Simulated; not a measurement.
# CdPbS3 (model cell, started as cubic perovskite with Pb in the octahedra): phonons and vibrational spectra

Task: relax CdPbS3 (model cell, started as cubic perovskite with Pb in the octahedra), then find its harmonic phonons.

Method: DFT r2SCAN, scalar-relativistic, plane waves, PAW; PAW set soft_1.

The structure was built from a prototype and need not be the compound's stable phase.

## (1) Set-up

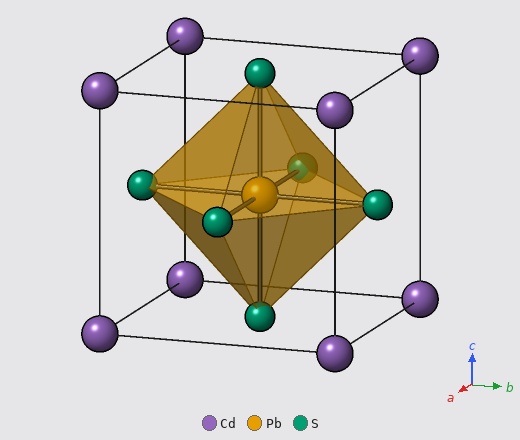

The starting structure, seen slightly off an axis (cadmium purple, lead orange, sulfur teal). Some periodic images of atoms are drawn too.

## (2) Relaxation

Harmonic phonons are second derivatives at a point where the forces vanish, and they are wanted at zero stress, so atoms and cell are relaxed first.

The input, input.yaml:

```yaml
crystal:
  lattice:
    - [5.1254, 0.0, 0.0]
    - [0.0, 5.1254, 0.0]
    - [0.0, 0.0, 5.1254]
  atoms:
    - { symbol: Cd, position: [0.0, 0.0, 0.0] }
    - { symbol: Pb, position: [0.5, 0.5, 0.5] }
    - { symbol: S, position: [0.5, 0.5, 0.0] }
    - { symbol: S, position: [0.5, 0.0, 0.5] }
    - { symbol: S, position: [0.0, 0.5, 0.5] }
kpoints:
  mp_grid: { grid: [8, 8, 8] }
hamiltonian:
  xc: r2scan
  pseudopotentials: { kind: paw, paw: { folder: soft_1 } }
scf:
  occupations: { method: gaussian, width: 0.1 }
output:
  forces: true
  stress: true
  eigenvalues: true
  write_density: true
  write_potential: true
  elf: true
  volumetric_format: npy
relax:
  adjacent_minimum: "off"
  f_tol: 0.005
  max_steps: 80
  cell: { stress_tol: 0.05 }
```

Command:

```sh
$ dft run input.yaml --threads 4 --pin off --max-ram 16384MiB --backend cpu --events-out ev --progress --plain --runs-dir out
```

Numbers of over 12 decimals in the logs are rounded to 6 here.

Log:

```text
Engine: dft, aarch64-unknown-linux-gnu
Pseudopotentials: kind: paw
Pseudopotential: Cd, paw, valence charge 20, recommended cutoff 500 eV (meta_gga), soft_1/Cd.paw
Pseudopotential: Pb, paw, valence charge 14, recommended cutoff 500 eV (meta_gga), soft_1/Pb.paw
Pseudopotential: S, paw, valence charge 6, recommended cutoff 500 eV (meta_gga), soft_1/S.paw
Functional definition: r2SCAN
  parameter k0 = 0.174
  parameter k1 = 0.065
  parameter a1 = 4.9479
  exchange = r2scan_x(k0 = k0, k1 = k1, a1 = a1)
  correlation = r2scan_c
Crystal: 5 atoms, lattice volume = 134.643 Å³
Basis set: ecut = 500 eV, 3407 PW (Γ), exchange–correlation on 160×160×160 points (64 copies of the dense FFT grid, shifted against one another)
Bands: 32, of which v1, the nominal top of the filled ones, is band 26 counted from 1 (25 counted from 0)
Symmetry: 48 space group operations
Space group: Pm-3m (ITA 221), of the structure as read, at distance tolerance 5.1e-5 Å
k-points: 35 of 512
Non-local potential: Cd, projectors of the file, l = 0: 3, l = 1: 2, l = 2: 2, l = 3: 1
Non-local potential: Pb, projectors of the file, l = 0: 2, l = 1: 2, l = 2: 2, l = 3: 1
Non-local potential: S, projectors of the file, l = 0: 2, l = 1: 2, l = 2: 1
PAW form: soft (Blöchl's): semilocal exchange-correlation on the pseudo side does not see the compensation charge
PAW frozen core: Cd, regenerated for the run's functional (the file was generated under x = pbe(κ = 0.804, μ = 0.219515), c = pbe(β = 0.066725))
PAW frozen core: Pb, regenerated for the run's functional (the file was generated under x = pbe(κ = 0.804, μ = 0.219515), c = pbe(β = 0.066725))
PAW frozen core: S, regenerated for the run's functional (the file was generated under x = pbe(κ = 0.804, μ = 0.219515), c = pbe(β = 0.066725))
PAW one-centre angular grid: Cd, 590 points (default); XC on 160 Gauss nodes
PAW one-centre angular grid: Pb, 590 points (default); XC on 160 Gauss nodes
PAW one-centre angular grid: S, 302 points (default); XC on 160 Gauss nodes
Initial density: superposition of atomic densities (chi_scale 0.1, normalization cell, long waves kept (reshape's long-wave potential 0.05 eV rms))
Initial wavefunctions: pseudopotential atomic-orbital guess
Functional: x = r2scan, c = r2scan; τ floored in thin density (d = 2e-4 eV/Å³)
SCF iter   1: F=—  HF=-22907.294430 eV  |F-HF|=—  |Δ(HF+E_count)|=         —  Δρ=4.38e-2  dr2=3.35e0  dr2_τ=1.61e-2  ethr=3.10e-3  ⟨swp⟩=7.9  Hψ=5364  notcnv=0  defer=1
preconditioner: auto → Kerker (q_TF=auto, 2.328 Å⁻¹)  [metal: Δε(μ)=0.055 eV  Ē_g=12.404 eV  σ=0.100 eV  W_gap=0.30  n_scr=26 (ndim 8)  ℏωp=21.2 eV  f_vac=0.008  D(μ)=3.63/eV (n_scr^D=26)]
SCF iter   2: F=—  HF=-22906.546667 eV  |F-HF|=—  |Δ(HF+E_count)|=   7.48e-1  Δρ=2.05e-2  dr2=8.66e-1  dr2_τ=3.06e-2  ethr=3.10e-3  ⟨swp⟩=2.9  Hψ=2790  notcnv=0  defer=32
SCF iter   3: F=—  HF=-22906.444537 eV  |F-HF|=—  |Δ(HF+E_count)|=   1.02e-1  Δρ=7.35e-3  dr2=1.26e-1  dr2_τ=1.25e-3  ethr=1.67e-3  ⟨swp⟩=3.2  Hψ=1853  notcnv=0  defer=32
SCF iter   4: F=—  HF=-22906.437769 eV  |F-HF|=—  |Δ(HF+E_count)|=   6.77e-3  Δρ=2.03e-3  dr2=7.41e-3  dr2_τ=4.14e-4  ethr=2.42e-4  ⟨swp⟩=2.6  Hψ=2144  notcnv=0  defer=35
SCF iter   5: F=—  HF=-22906.438299 eV  |F-HF|=—  |Δ(HF+E_count)|=   5.30e-4  Δρ=7.09e-4  dr2=1.56e-3  dr2_τ=8.53e-5  ethr=1.43e-5  ⟨swp⟩=2.0  Hψ=1610  notcnv=0  defer=35
SCF iter   6: F=—  HF=-22906.438431 eV  |F-HF|=—  |Δ(HF+E_count)|=   1.32e-4  Δρ=2.51e-4  dr2=1.38e-4  dr2_τ=4.22e-6  ethr=3.01e-6  ⟨swp⟩=2.3  Hψ=1750  notcnv=0  defer=35
SCF iter   7: F=—  HF=-22906.438469 eV  |F-HF|=—  |Δ(HF+E_count)|=   3.75e-5  Δρ=7.78e-5  dr2=9.71e-6  dr2_τ=6.37e-7  ethr=2.66e-7  ⟨swp⟩=2.3  Hψ=1766  notcnv=0  defer=35
SCF iter   8: F=—  HF=-22906.438479 eV  |F-HF|=—  |Δ(HF+E_count)|=   9.92e-6  Δρ=2.52e-5  dr2=1.31e-6  dr2_τ=3.73e-8  ethr=1.87e-8  ⟨swp⟩=2.1  Hψ=1820  notcnv=0  defer=34
SCF iter   9: F=-22906.438479 eV  HF=-22906.438479 eV  |F-HF|=1.38e-8  |Δ(HF+E_count)|=   5.06e-7  Δρ=6.52e-6  dr2=7.57e-8  dr2_τ=1.04e-9  ethr=1.92e-10  ⟨swp⟩=16.3  Hψ=10510  notcnv=0
SCF 1 converged in 9 iterations: F = -22906.438479 eV  dr2 = 7.57e-8
  greatest PAW one-centre occupation: 1.002 electrons in one spin orbital (limit 2), on the Cd atom at site 0 (counted from 0), in its partial waves of l = 0
relax step   1: F+E_penalty+E_count = -22906.43847919 eV  Δ(F+E_penalty+E_count) = +0.000e0 eV  max|allowed force component| = 5.206e-28 eV/Å  Δτ_max = 0.0000 Å  P = -0.305 GPa  Ω = 134.643 Å³  (9 SCF iters, dr2 threshold 1.00e-7 eV, accepted)
Crystal: 5 atoms, lattice volume = 133.773 Å³
Initial density: handed on by an earlier stage of this run
Initial wavefunctions: those handed on with the density
iter 1 solved again at ethr=4.86e-7 eV; its pass at ethr=3.10e-3 eV (dr2=2.53e-4 eV) is discarded
SCF iter   1: F=—  HF=-22906.437286 eV  |F-HF|=—  |Δ(HF+E_count)|=         —  Δρ=2.40e-4  dr2=1.62e-4  dr2_τ=1.14e-3  ethr=4.86e-7  ⟨swp⟩=3.1  Hψ=6469  notcnv=0
preconditioner: auto → Kerker (q_TF=auto, 2.331 Å⁻¹)  [metal: Δε(μ)=0.086 eV  Ē_g=12.521 eV  σ=0.100 eV  W_gap=0.40  n_scr=26 (ndim 8)  ℏωp=21.3 eV  f_vac=0.008  D(μ)=3.84/eV (n_scr^D=26)]
SCF iter   2: F=—  HF=-22906.439484 eV  |F-HF|=—  |Δ(HF+E_count)|=   2.20e-3  Δρ=2.87e-4  dr2=1.73e-4  dr2_τ=8.28e-6  ethr=3.12e-7  ⟨swp⟩=3.0  Hψ=2106  notcnv=0
SCF iter   3: F=—  HF=-22906.439459 eV  |F-HF|=—  |Δ(HF+E_count)|=   2.47e-5  Δρ=1.58e-4  dr2=4.66e-5  dr2_τ=8.95e-7  ethr=3.12e-7  ⟨swp⟩=1.0  Hψ=1120  notcnv=0
SCF iter   4: F=—  HF=-22906.439456 eV  |F-HF|=—  |Δ(HF+E_count)|=   3.51e-6  Δρ=4.78e-5  dr2=3.37e-6  dr2_τ=1.07e-7  ethr=8.95e-8  ⟨swp⟩=2.3  Hψ=1466  notcnv=0
SCF iter   5: F=—  HF=-22906.439456 eV  |F-HF|=—  |Δ(HF+E_count)|=   8.11e-7  Δρ=1.81e-5  dr2=5.01e-7  dr2_τ=1.32e-8  ethr=6.48e-9  ⟨swp⟩=2.2  Hψ=1758  notcnv=0
SCF iter   6: F=-22906.439456 eV  HF=-22906.439456 eV  |F-HF|=3.86e-8  |Δ(HF+E_count)|=   3.54e-8  Δρ=5.27e-6  dr2=6.65e-8  dr2_τ=1.95e-9  ethr=4.48e-10  ⟨swp⟩=12.1  Hψ=8892  notcnv=0
SCF 2 converged in 6 iterations: F = -22906.439456 eV  dr2 = 6.65e-8
relax step   2: F+E_penalty+E_count = -22906.43945641 eV  Δ(F+E_penalty+E_count) = -9.772e-4 eV  max|allowed force component| = 1.257e-29 eV/Å  Δτ_max = 0.0000 Å  P = +0.006 GPa  Ω = 133.773 Å³  energy of the carried Pulay correction = +1.594e-4 eV  (6 SCF iters, dr2 threshold 2.33e-7 eV, accepted)
Initial wavefunctions: pseudopotential atomic-orbital guess (no wavefunctions were taken with the density)
iter 1 solved again at ethr=2.32e-7 eV; its pass at ethr=3.10e-3 eV (dr2=1.20e-4 eV) is discarded
SCF iter   1: F=—  HF=-22906.439301 eV  |F-HF|=—  |Δ(HF+E_count)|=         —  Δρ=1.08e-5  dr2=8.24e-8  dr2_τ=1.22e-7  ethr=2.32e-7  ⟨swp⟩=4.0  Hψ=9155  notcnv=0
eigensolver tolerance schedule: the retry pair's looser diagonalisation over-reported the residual by 1460.35 of it (diagonalisation noise at 0.12 of the residual, at the tolerance the schedule requests for it); recorded, not acted on — ethr = c·dr2/N_el stays at c = 1.0e-1
preconditioner: auto → Kerker (q_TF=auto, 2.331 Å⁻¹)  [metal: Δε(μ)=0.086 eV  Ē_g=12.521 eV  σ=0.100 eV  W_gap=0.41  n_scr=26 (ndim 8)  ℏωp=21.3 eV  f_vac=0.008  D(μ)=3.85/eV (n_scr^D=26)]
SCF iter   2: F=—  HF=-22906.439304 eV  |F-HF|=—  |Δ(HF+E_count)|=   3.57e-6  Δρ=5.04e-6  dr2=1.13e-8  dr2_τ=3.34e-9  ethr=1.58e-10  ⟨swp⟩=3.1  Hψ=2443  notcnv=0
SCF iter   3: F=—  HF=-22906.439304 eV  |F-HF|=—  |Δ(HF+E_count)|=   8.61e-9  Δρ=1.12e-6  dr2=9.06e-10  dr2_τ=1.45e-10  ethr=2.17e-11  ⟨swp⟩=2.4  Hψ=1882  notcnv=0
SCF iter   4: F=—  HF=-22906.439304 eV  |F-HF|=—  |Δ(HF+E_count)|=  7.68e-10  Δρ=2.75e-7  dr2=1.24e-10  dr2_τ=3.70e-12  ethr=1.74e-12  ⟨swp⟩=2.6  Hψ=1898  notcnv=0
SCF iter   5: F=-22906.439304 eV  HF=-22906.439304 eV  |F-HF|=1.46e-11  |Δ(HF+E_count)|=  5.46e-11  Δρ=8.44e-8  dr2=8.66e-12  dr2_τ=4.03e-13  ethr=1.00e-12  ⟨swp⟩=9.8  Hψ=6925  notcnv=0
SCF 3 converged in 5 iterations: F = -22906.439304 eV  dr2 = 8.66e-12
relax step   3: F+E_penalty+E_count = -22906.43930424 eV  Δ(F+E_penalty+E_count) = +1.522e-4 eV  max|allowed force component| = 1.365e-29 eV/Å  Δτ_max = 0.0000 Å  P = +0.006 GPa  Ω = 133.773 Å³  stress off target by 5.73e-3 GPa  SCF on the basis re-selected at this cell (its energy is not comparable with the rows above)  (5 SCF iters)
basis re-selected at this cell: Δ(F+E_penalty+E_count) = +1.522e-4 eV, ΔP = -0.001 GPa vs the last step (what re-selecting the basis moved, of the pressure what is left beyond the Pulay correction that the steps carried, after the strain that the cell walked since its last selection, with what the two solves' SCF thresholds leave and, on support functions, any second-order correction that the steps lacked; it is no m [...]
SCF converged after 5 iterations
Free energy (F): -22906.439304 eV
Harris-Foulkes:  -22906.439304 eV  (|F-HF|=1.46e-11)
Internal energy: -22906.420036 eV  (E = F + TS)
E sigma→0 (E₀):  -22906.429670 eV
Entropy (-TS):   -0.019268 eV (-3.854 meV/atom)
Fermi energy:    5.715068 eV
--- Per-component energies (eV) ---
  E_band       = -683.378171
  E_kinetic    = 1046.300515
  E_local      = -5663.033880  (includes V_loc(G=0)·N_el)
  E_nonlocal   = 536.520658
  E_hartree    = 2443.227767
  E_xc         = -585.409080
  E_vxc        = -623.101272  (∫ρ·V_xc dr)
  E_paw        = -16404.287789  (= ΣΔE_a)
  E_vpaw       = -904.418547  (= ΣTr[D̂ρ^β])
  E_aug_tail   = 0.000008  (compensation charges beyond the density's cutoff)
  E_vtau       = 37.898939  (kinetic-family band-sum trace: ∫τ·v_τ [+ j·A + Jᵃ·Aᵃ] dr)
  E_ewald      = -4279.809472
  E_core_change = 0.071237  (= ΣΔE_core)
  E_smearing   = -0.019268  (= −TS)
  E_closure    = 0.000000  (closes the sum)
  Σ components = -22906.439304   (vs F -22906.439304, Δ=0.00e0)
--- Forces (eV/Å), atoms counted from 1 ---
  atom   1  Cd     0.00000000     0.00000000    -0.00000000
  atom   2  Pb    -0.00000000    -0.00000000     0.00000000
  atom   3  S     -0.00000000    -0.00000000     0.00000000
  atom   4  S     -0.00000000     0.00000000     0.00000000
  atom   5  S      0.00000000     0.00000000    -0.00000000
  max |Σ_I F_I| component: 1.81e-29 eV/Å
--- Stress (GPa, compression-positive) ---
        0.005728      -0.000000       0.000000
       -0.000000       0.005728      -0.000000
        0.000000      -0.000000       0.005728
  P = ⅓ Tr σ = 0.0057 GPa (0.057 kbar)
--- Band table (eV; the first three rows and the last of 35) ---
  k-point 0: bands = [... 22 lower, 4.8722, 4.8722, 4.9136, 4.9136, 4.9136, 4.9382, 12.5950, 12.5950, ... 2 higher]
  k-point 1: bands = [... 22 lower, 4.8127, 4.8127, 4.8720, 4.9150, 4.9150, 5.7221, 11.7409, 12.1838, ... 2 higher]
  k-point 2: bands = [... 22 lower, 4.6299, 4.6299, 4.7757, 4.9560, 4.9560, 6.5726, 10.7603, 11.7639, ... 2 higher]
  k-point 34: bands = [... 22 lower, 5.3253, 5.3253, 5.9776, 5.9776, 5.9776, 9.5049, 9.5049, 9.5049, ... 2 higher]
--- Relaxed structure (2 steps of the walk, 2 accepted, 1 SCFs on fresh bases) ---
  F+E_penalty+E_count = -22906.43930424 eV   max|allowed force component| = 1.365e-29 eV/Å   (the final SCF, on the basis selected at the relaxed cell)
  cell:  # Å, volume = 133.7732 Å³
    - [5.114342, 0, 0]
    - [0.0, 5.114342, 0]
    - [0, 0, 5.114342]
  atoms:
    - { symbol: Cd, position: [0, 0, 0] }
    - { symbol: Pb, position: [0.5, 0.5, 0.5] }
    - { symbol: S, position: [0.5, 0.5, 0] }
    - { symbol: S, position: [0.5, 0, 0.5] }
    - { symbol: S, position: [0, 0.5, 0.5] }
```

Run time: 20 s. Hardware: 4 threads of Arm Neoverse V1, shared host; peak memory 0.8 GiB.

The steps of the relaxation:

| step | energy less that of the first step (eV) | largest force component (eV/Å) | pressure (GPa) | volume (Å³) |
| --- | --- | --- | --- | --- |
| 1 | 0.0000 | 0.0000 | -0.31 | 134.64 |
| 2 | -0.0010 | 0.0000 | 0.01 | 133.77 |
| 3* | -0.0008 | 0.0000 | 0.01 | 133.77 |

Relaxation steps marked * repeat the geometry before them on a plane-wave basis chosen anew for their cell, so energy and pressure can jump there.

Forces are held to the 48 operations that the run works with; a distortion that breaks them can't arise in this run.

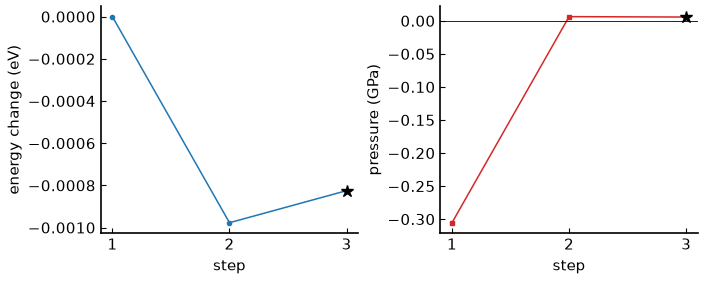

Energy and pressure along the relaxation. Stars mark steps on a basis chosen anew.

| conventional cell, symmetrised | before | after | change |
| --- | --- | --- | --- |
| a (Å) | 5.125 | 5.114 | -0.2 % |
| b (Å) | 5.125 | 5.114 | -0.2 % |
| c (Å) | 5.125 | 5.114 | -0.2 % |
| volume (Å³/atom) | 26.93 | 26.75 | -0.6 % |

Final coordinates:

```xyz
5
Lattice="5.1143 0.0000 0.0000 0.0000 5.1143 0.0000 0.0000 0.0000 5.1143" Properties=species:S:1:pos:R:3 pbc="T T T"
Cd    0.0000    0.0000    0.0000
Pb    2.5572    2.5572    2.5572
S     2.5572    2.5572    0.0000
S     2.5572    0.0000    2.5572
S     0.0000    2.5572    2.5572
```

Numbers from this step:

```
pressure          : 0.005728 GPa
volume per atom   : 26.75 Å³
gap on the k-mesh : 0 eV
```

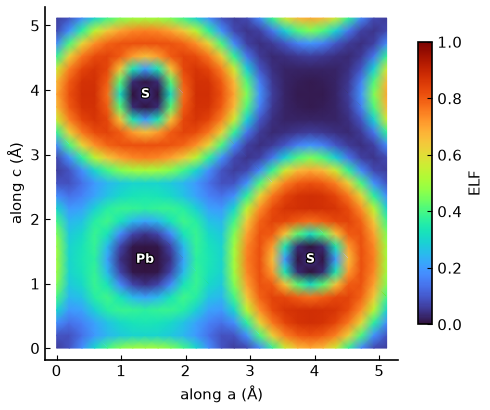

ELF in the ac plane at fractional y = 0.500, with atoms of Pb and S within 0.2 Å of it. It is the smooth field of the valence electrons, not physical close to the nuclei. The map starts off the cell's origin, so that atoms lie inside it.

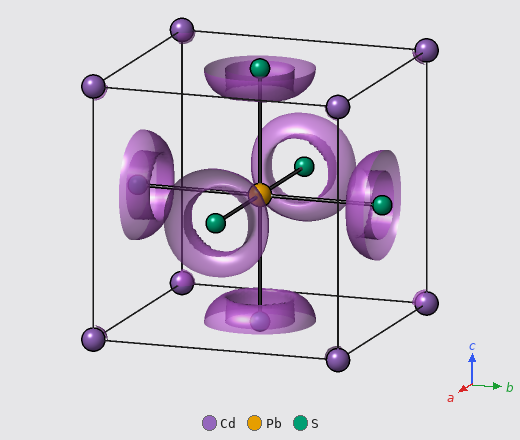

Surface of ELF = 0.85.

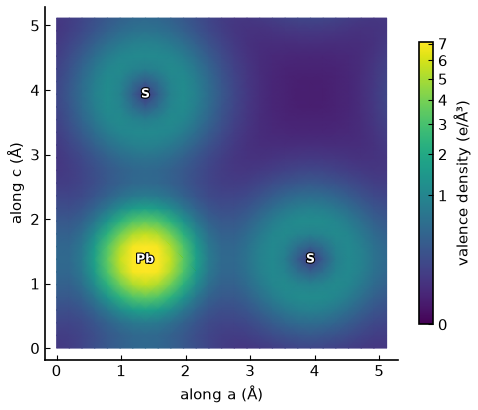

Valence density in the ac plane at fractional y = 0.500, with atoms of Pb and S within 0.2 Å of it. It is the smooth field of the valence electrons, not physical close to the nuclei. The map starts off the cell's origin, so that atoms lie inside it. The colour scale is stretched toward low values.

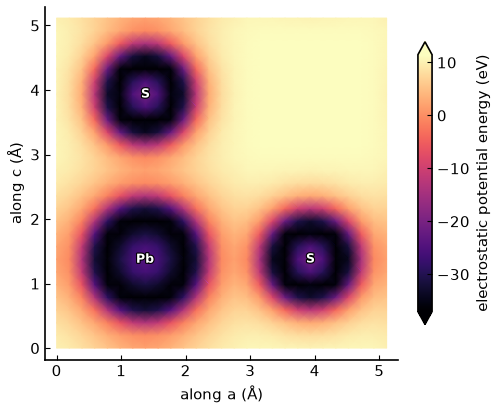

Electrostatic potential energy in the ac plane at fractional y = 0.500, with atoms of Pb and S within 0.2 Å of it. With pseudopotentials it is smooth inside the atoms' cores, unlike the true potential. The map starts off the cell's origin, so that atoms lie inside it.

In this step the volume went from 26.93 to 26.75 Å³/atom.

## (3) Relaxing to small forces for the phonons

Phonons need a cell at rest on their own settings, so the relaxation is repeated with tight tolerances on forces and stress on the k mesh and occupations of the first response run.

input.yaml, the sections that differ from step 2:

```yaml
crystal:
  lattice:
    - [5.1143418402, 0.0, 0.0]
    - [0.0, 5.1143418402, 0.0]
    - [0.0, 0.0, 5.1143418402]
  atoms:
    - { symbol: Cd, position: [0.0, 0.0, 0.0] }
    - { symbol: Pb, position: [0.5, 0.5, 0.5] }
    - { symbol: S, position: [0.5, 0.5, 0.0] }
    - { symbol: S, position: [0.5, 0.0, 0.5] }
    - { symbol: S, position: [0.0, 0.5, 0.5] }
scf:
  occupations: { method: methfessel_paxton, width: 0.2 }
relax:
  adjacent_minimum: "off"
  f_tol: 0.001
  max_steps: 60
  cell: { stress_tol: 0.01 }
# kpoints, hamiltonian, output: as in step 2
```

Log:

```text
[...]
Crystal: 5 atoms, lattice volume = 133.773 Å³
Basis set: ecut = 500 eV, 3407 PW (Γ), exchange–correlation on 160×160×160 points (64 copies of the dense FFT grid, shifted against one another)
Bands: 32, of which v1, the nominal top of the filled ones, is band 26 counted from 1 (25 counted from 0)
Symmetry: 48 space group operations
[...]
k-points: 35 of 512
[...]
--- Relaxed structure (2 steps of the walk, 2 accepted, 1 SCFs on fresh bases) ---
[...]
cell:  # Å, volume = 133.6414 Å³
    - [5.112662, 0, 0.0]
    - [0, 5.112662, 0]
    - [0, 0, 5.112662]
  atoms:
    - { symbol: Cd, position: [0, 0, 0] }
    - { symbol: Pb, position: [0.5, 0.5, 0.5] }
    - { symbol: S, position: [0.5, 0.5, 0] }
    - { symbol: S, position: [0.5, 0, 0.5] }
    - { symbol: S, position: [0, 0.5, 0.5] }
[key lines of the parts left out:]
SCF converged after 6 iterations
Free energy (F): -22906.429491 eV
Fermi energy:    5.711210 eV
P = ⅓ Tr σ = 0.0011 GPa (0.011 kbar)
```

Run time: 19 s. Hardware: 4 threads; peak memory 0.8 GiB; 74 s of CPU time.

Little changed from the start: no atom moved by 0.005 Å and no cell edge by 0.1 %.

This step gave:

```
pressure        : 0.001133 GPa
volume per atom : 26.73 Å³
```

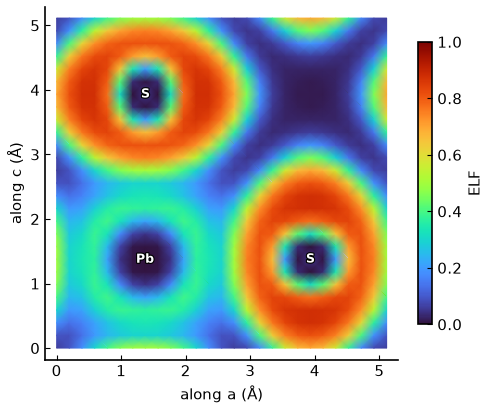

ELF in the ac plane at fractional y = 0.500, with atoms of Pb and S within 0.2 Å of it. It is the smooth field of the valence electrons, not physical close to the nuclei. The map starts off the cell's origin, so that atoms lie inside it.

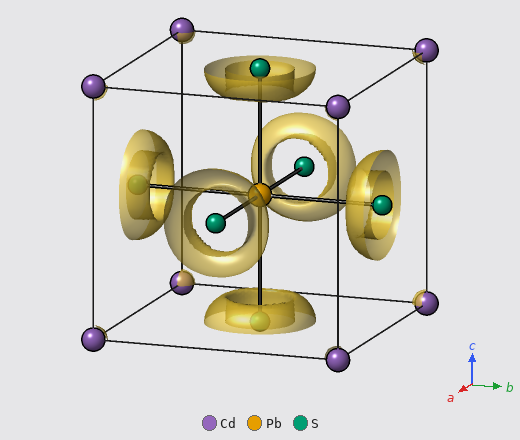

Surface of ELF = 0.85.

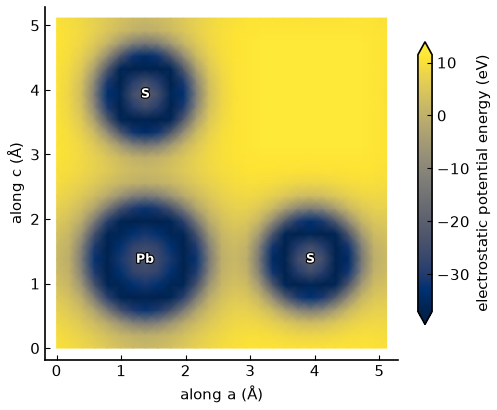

Electrostatic potential energy in the ac plane at fractional y = 0.500, with atoms of Pb and S within 0.2 Å of it. With pseudopotentials it is smooth inside the atoms' cores, unlike the true potential. The map starts off the cell's origin, so that atoms lie inside it.

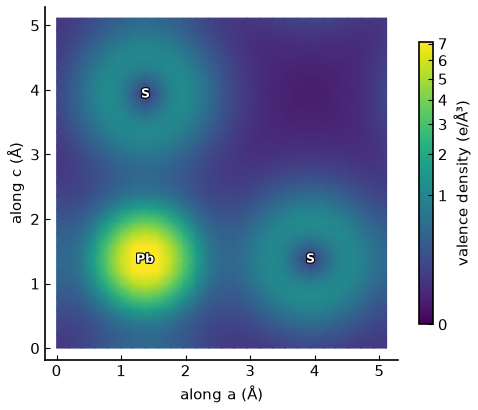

Valence density in the ac plane at fractional y = 0.500, with atoms of Pb and S within 0.2 Å of it. It is the smooth field of the valence electrons, not physical close to the nuclei. The map starts off the cell's origin, so that atoms lie inside it. The colour scale is stretched toward low values.

The forces vanish by symmetry and the pressure is 0.001 GPa, within the tolerances set. The cell now holds 26.73 Å³/atom.

(Part 1 of 2 ends here.)

[Logs are printed without paths, hosts, clocks, repeated set-up lines and the standing remarks that a program may print on its own settings, such as how far it seeks lower states.]

[Hosts, paths, dates, database ids (printed as entryN), source tags and the programs' standing remarks are cut or masked in the printed files.]
